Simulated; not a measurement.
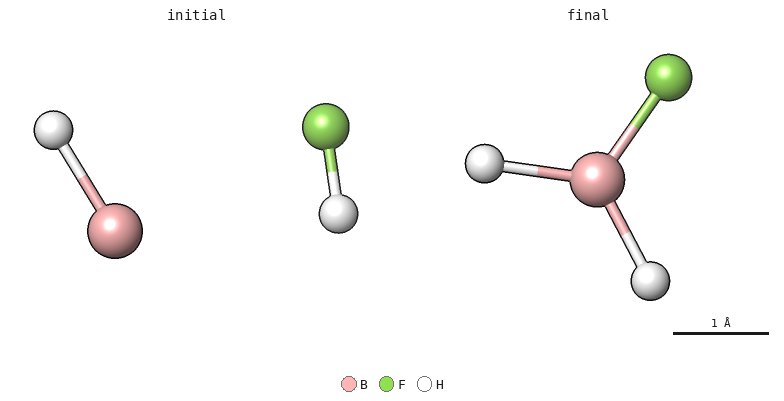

The structure of BH2F before (left) and after (right) a relaxation, at one scale.

The picture is a ball-and-stick view, seen face on.

The run was meant to prepare an end point of a later path (reaction) calculation, from a guessed geometry; whether the relaxed structure still is that end point isn't judged here.

Computed with an electronic-structure code, RKS B3LYP-D4/cc-pVDZ. Settings: no spin polarisation; force threshold 0.03 eV/Å; at most 50 steps.

What changed between the two?

Answer. Over 15 accepted moves (17 points after the start) the energy falls by 117.6 kcal/mol. The largest force component goes from 0.32 to 0.0025 eV/Å. The line search rejected the trial steps at points 3, 14 of the run, counted from 0. The largest moves after the best rigid fit, 1.12 Å, are those of B and H atoms. By element the largest moves are H 1.12 Å, B 1.11 Å, F 0.73 Å. Some distances before and after: F–H 0.930 → 2.172 Å, B–F 2.516 → 1.333 Å, B–H 2.385 → 1.207 Å, B–H 1.245 → 1.207 Å. New bonds form, among them: B–F (2.52 → 1.33 Å), B–H (2.39 → 1.21 Å). Bonds break, among them: F–H (0.93 → 2.17 Å). The run took 12 s on 1 thread of Arm Neoverse V1, with other jobs on the host, peak memory 0.093 GiB.

Limits of the set-up: the start holds two separate molecules, 2.4 Å apart at their closest, whose relative position is a soft coordinate.
